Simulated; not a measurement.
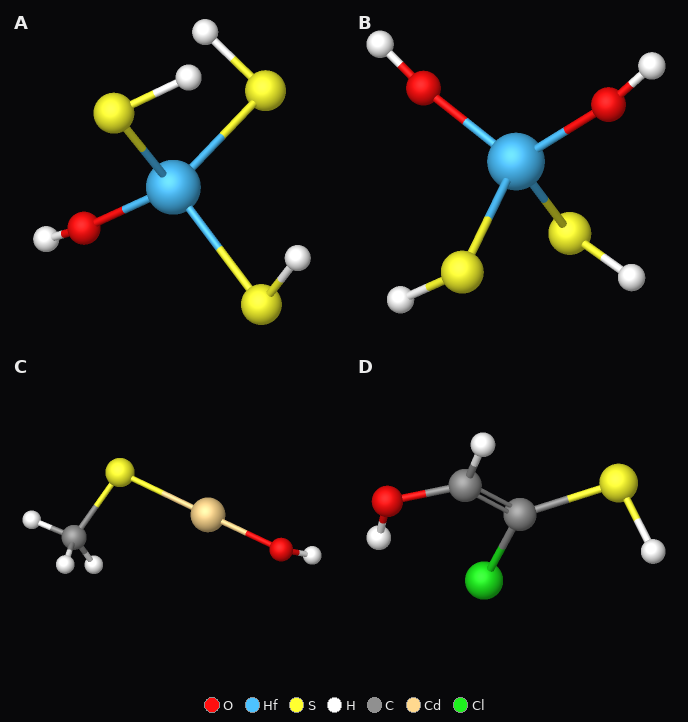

Figure made from data computed with an electronic-structure code.

Charge 0, singlet.

Which panel belongs to which SMILES?
(1) O/C=C(/S)Cl
(2) [OH][Hf]([OH])([SH])[SH]
(3) [OH][Hf]([SH])([SH])[SH]
(4) C[S][Cd][OH]

Answer. A is (3), B is (2), C is (4), D is (1).

Time and hardware: 4 timed runs behind this needed 25 s to 4.3 min of wall time each, on 2 to 4 threads of various Arm Neoverse and Intel Xeon processors. Shared hosts; development build.
